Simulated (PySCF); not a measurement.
## Single-point calculation, with input and output: C3H8O2

The run: single-point calculation of C3H8O2, SMILES COCCO. Method and program: PBE0/def2-TZVP single-point energy, IEF-PCM cyclohexane (PySCF 2.14.0).

The geometry comes from this level: PBE0-D3(BJ)/def2-SVP.

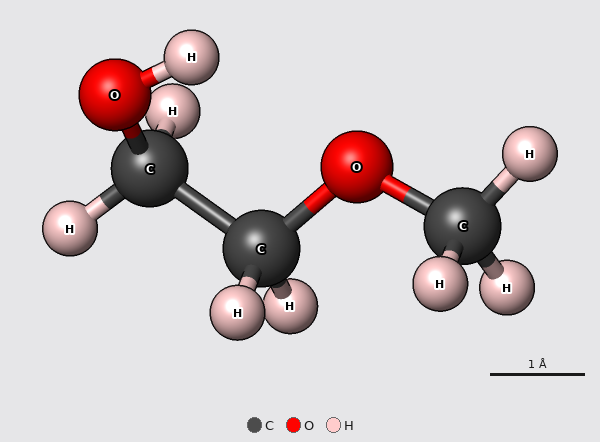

**Figure 1.** The structure (ball-and-stick view, seen at a tilt). Bond lengths as drawn: C–C 1.51 Å, C–H 1.10 to 1.11 Å, C–O 1.39 to 1.40 Å and H–O 0.97 Å.

### Input
```
{"job": {"xc": "PBE0", "basis": "def2-TZVP", "solvent": "cyclohexane", "kind": "sp"}, "charge": 0, "multiplicity": 1}
C     -1.461616     1.070853    -0.596880
O     -0.869174     0.213618     0.327870
C      0.046566    -0.689171    -0.230608
C      0.719105    -1.394905     0.924481
O      1.338279    -0.477005     1.775736
H     -2.138114     1.743949    -0.051614
H     -0.710211     1.682686    -1.133418
H     -2.051937     0.517623    -1.353414
H     -0.459277    -1.413206    -0.901532
H      0.805639    -0.145194    -0.829038
H     -0.038772    -2.006948     1.455380
H      1.487729    -2.084855     0.541458
H      0.677457     0.209478     1.934089
```

The first line tells a small driver script what to run in PySCF; the rest is the geometry in Å.

Run on 1 CPU thread, shared host.

Run as:
```bash
OMP_NUM_THREADS=1 python <driver script> task.json out
```

### Log
```
coarse grid: 10392 points
cycle   1  E = -269.2685063797  dE =  5.216e-01  |g| = 7.496e-01  |ddm| = 2.397e+00
cycle   2  E = -269.1512320673  dE =  1.173e-01  |g| = 1.113e+00  |ddm| = 1.368e+00
cycle   3  E = -269.3678084372  dE = -2.166e-01  |g| = 6.492e-02  |ddm| = 9.132e-01
cycle   4  E = -269.3684640660  dE = -6.556e-04  |g| = 2.773e-02  |ddm| = 5.430e-02
cycle   5  E = -269.3686087037  dE = -1.446e-04  |g| = 9.395e-03  |ddm| = 2.089e-02
cycle   6  E = -269.3686223661  dE = -1.366e-05  |g| = 2.533e-03  |ddm| = 6.719e-03
cycle   7  E = -269.3686235671  dE = -1.201e-06  |g| = 4.676e-04  |ddm| = 2.152e-03
final grid: 99016 points
cycle   8  E = -269.3615467841  dE = -5.665e-05  |g| = 1.135e-02  |ddm| = 4.277e-02
cycle   9  E = -269.3615266184  dE =  2.017e-05  |g| = 1.569e-02  |ddm| = 1.281e-02
cycle  10  E = -269.3615696873  dE = -4.307e-05  |g| = 1.296e-03  |ddm| = 7.973e-03
cycle  11  E = -269.3615700296  dE = -3.422e-07  |g| = 1.838e-04  |ddm| = 1.163e-03
cycle  12  E = -269.3615700365  dE = -6.985e-09  |g| = 7.315e-05  |ddm| = 1.814e-04
cycle  13  E = -269.3615700374  dE = -8.356e-10  |g| = 2.168e-05  |ddm| = 5.417e-05
```

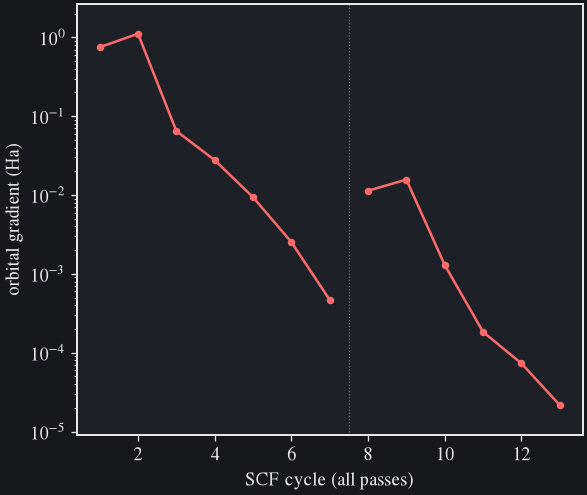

**Figure 2.** Convergence of the self-consistent field: orbital gradient against the SCF cycle. The dotted line marks the change from a coarse to the final integration grid. The first 7 cycles use a coarse grid, the final grid takes over at cycle 8, and the field converges after 13 cycles in all.

```
converged SCF energy = -269.3615700374
```

### Key numbers

- outcome: converged
- total energy: −269.361570 hartree
- HOMO: −7.68 eV
- LUMO: 1.33 eV
- dipole moment: 2.55 D
- wall time: 9.8 s
- peak memory: 0.82 GiB

Hardware: one thread of Arm Neoverse V1. The machine was shared with other jobs.
